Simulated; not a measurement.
## Electronic structure of CH₆OSiSn in real space

Input

```
crystal:
  periodic: [false, false, false]
  atoms:
    - {symbol: C, position_ang: [1.095069, -0.105844, -1.010169]}
    - {symbol: O, position_ang: [-0.434696, -0.234686, 1.229594]}
    - {symbol: Si, position_ang: [0.660795, -1.277344, 0.344690]}
    - {symbol: Sn, position_ang: [0.426040, 1.780612, 0.136099]}
    - {symbol: H, position_ang: [-0.112077, -2.530548, 0.019644]}
    - {symbol: H, position_ang: [2.178063, -0.071763, -1.239193]}
    - {symbol: H, position_ang: [1.856848, 1.608471, 1.240030]}
    - {symbol: H, position_ang: [-0.572625, -0.377611, 2.183198]}
    - {symbol: H, position_ang: [0.510489, -0.234146, -1.941493]}
    - {symbol: H, position_ang: [1.804478, -1.630480, 1.257380]}
basis:
  gaussian:
    orbitals: def2-TZVPD
hamiltonian:
  xc: pbe0
output:
  forces: true
  orbitals: {seedname: orbitals}
```

Command:

```sh
dft run input.yaml --threads 2 --pin off --max-ram 4350MiB --events-out events.jsonl --progress --plain --runs-dir runs
```

Geometry: PBE-D3(BJ)/def2-SVP; core potentials replace the inner electrons of Sn.

Computed with an electronic-structure code, isolated molecule in a Gaussian basis; Kohn-Sham density functional theory, functional PBE0.

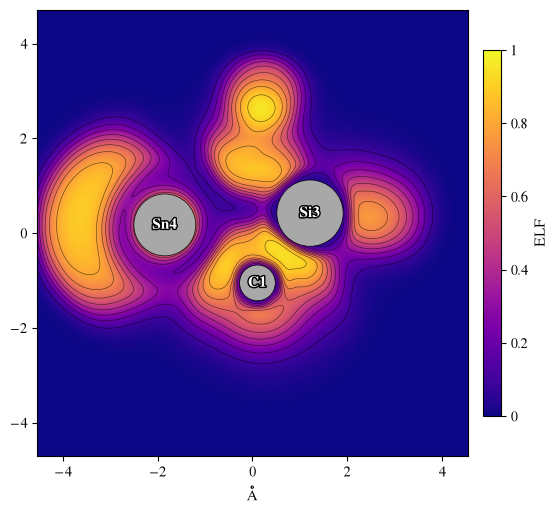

Figure 1. ELF on the plane of atoms Si3, C1 and Sn4. Grey discs cover the atomic cores.

What does the map show?

Answer. Atoms in the plane: C, Si and Sn. C–Si (1.84 Å): the ELF peaks at about 0.95 between the atoms: a covalent bond. C–Sn (2.31 Å): the ELF peaks at about 0.90 in the valence shell of C, 0.7 Å from its nucleus, and drops to about 0.20 between the two atoms.

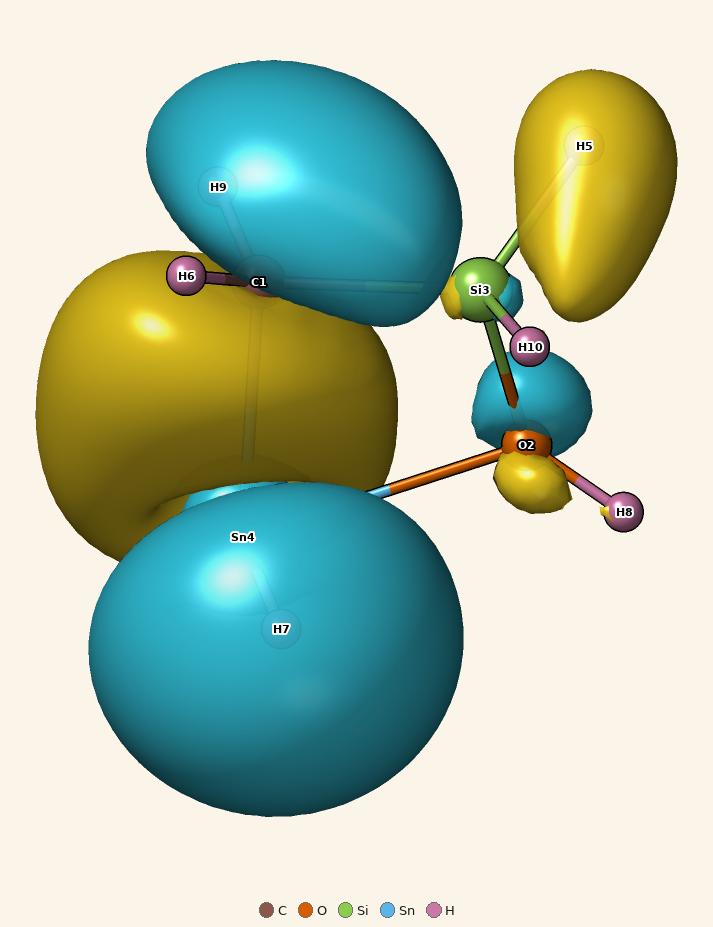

Figure 2. The HOMO−1 at ±0.06 Å⁻³ᐟ² (yellow and cyan are the two phases), seen across its widest extent.

Describe this orbital and give its energy.

Answer. Its weight (Hirshfeld) is mainly on Sn4 (about 35 %), C1 (about 25 %), H7 (about 25 %) and Si3 (about 5 %). Its energy is −7.36 eV.

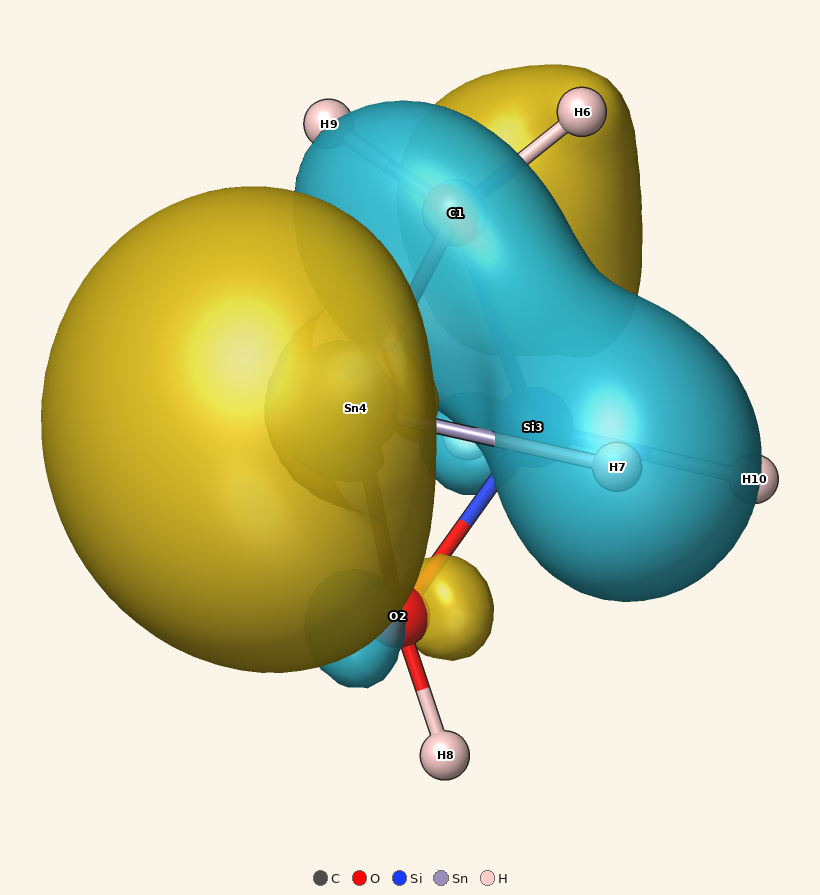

Figure 3. One frontier orbital at ±0.1 Å⁻³ᐟ² (yellow and cyan are the two phases), seen at an oblique angle.

Which orbital is it: HOMO or LUMO?

Answer. The HOMO, at −6.03 eV. It lies mainly on Sn4 (about 60 %), C1 (about 15 %) and H7 (about 10 %).

The run behind this (10 atoms in its input) took 8.1 s (wall time) on 2 threads of Arm Neoverse V2. The host was shared, so the time is rough. The program was a development build.
